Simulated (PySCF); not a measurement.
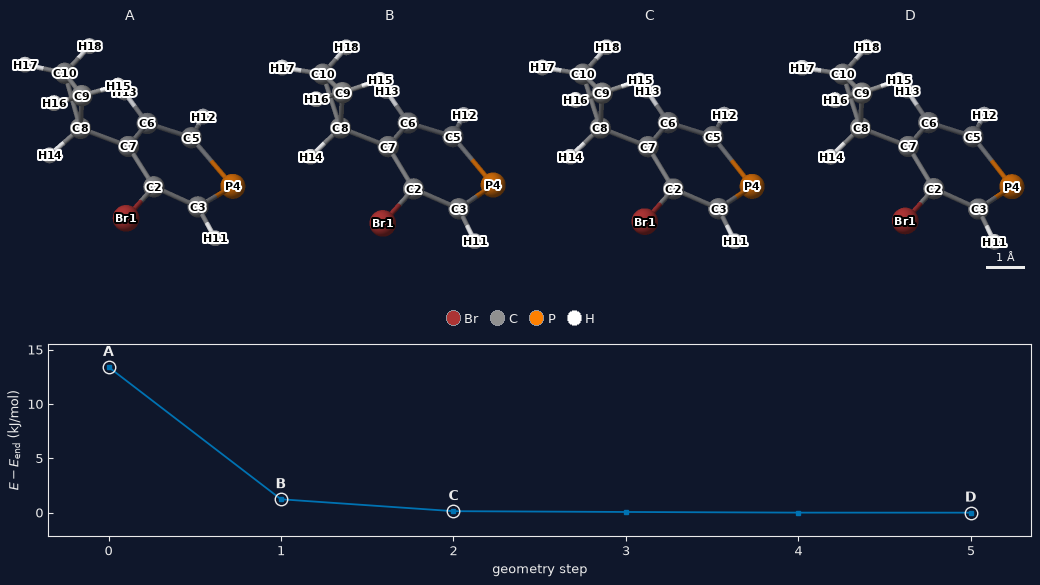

Frames of a relaxation of C$_{8}$H$_{8}$BrP, marked on the history of the run. The picture is a ball-and-stick view, seen from a free direction.

The start comes from GFN2-xTB. Its atoms were then displaced at random by about 0.01 Å.

The calculation used PBE0-D3(BJ)/def2-SVP geometry optimisation, gas phase (PySCF). 

Question: What happens along the run?

Answer: The energy falls by 13.4 kJ/mol in 5 geometry steps. The atom that moves furthest after the best rigid fit is H15 (0.17 Å). By element the largest moves are H 0.17 Å, Br 0.10 Å, C 0.07 Å, P 0.03 Å. Some distances before and after: Br1–C2 1.934 → 1.902 Å, C3–P4 1.768 → 1.737 Å, C9–H15 1.064 → 1.093 Å, C2–C3 1.360 → 1.388 Å. Bond angles that change, for instance: C3–P4–C5 97.0° → 99.5°. The run took 2.9 min on 1 thread of Arm Neoverse V1, with other jobs on the host. From step 0 to 1: Br1 moves most (0.22 Å), energy −12.2 kJ/mol. From step 1 to 2: Br1 moves most (0.10 Å), energy −1.10 kJ/mol. From step 2 to 5: H11 moves most (0.03 Å), energy −0.14 kJ/mol.

```tsv
step	E − E(0), kJ/mol
0	0.00
1	-12.17
2	-13.27
3	-13.34
4	-13.40
5	-13.40
```
